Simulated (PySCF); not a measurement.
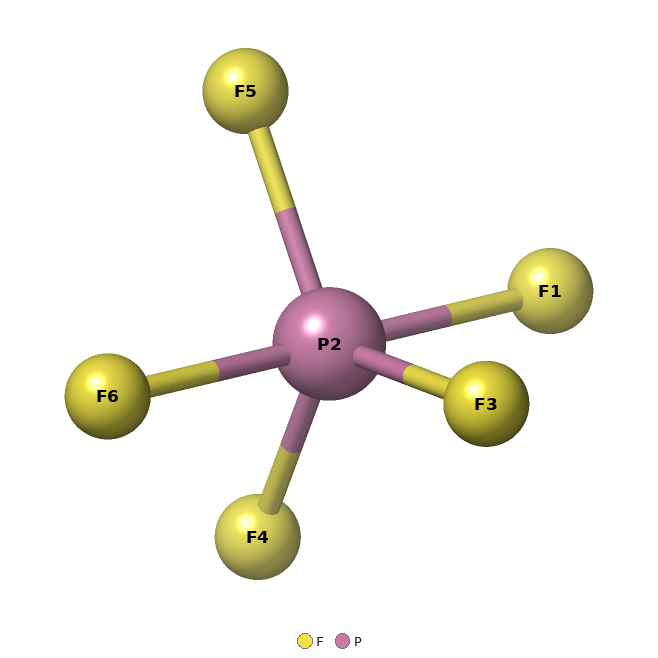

The geometry was computed by an optimisation with PBE0-D3(BJ)/def2-SVP. No frequency run is at hand to confirm it as a minimum. Method: delta-SCF UKS SCAN, pcX-2 on the ionised atom, pcseg-1 elsewhere, spin-free X2C (PySCF 2.14.0).

Give the core-electron binding energies (to vacuum; p and d levels without spin–orbit splitting) of F1 1s, P2 1s, P2 2p, F3 1s, F6 1s.

```csv
atom,level,binding energy (eV)
F1,1s,694.2
P2,1s,2159.1
P2,2p,144.7
F3,1s,695.1
F6,1s,694.2
```

Time and hardware: the PySCF run behind this (6 atoms in its input) took 14 s (wall time) on one thread of Arm Neoverse V2, with a peak memory of 0.52 GiB. The host was shared with other jobs, which can slow a run.
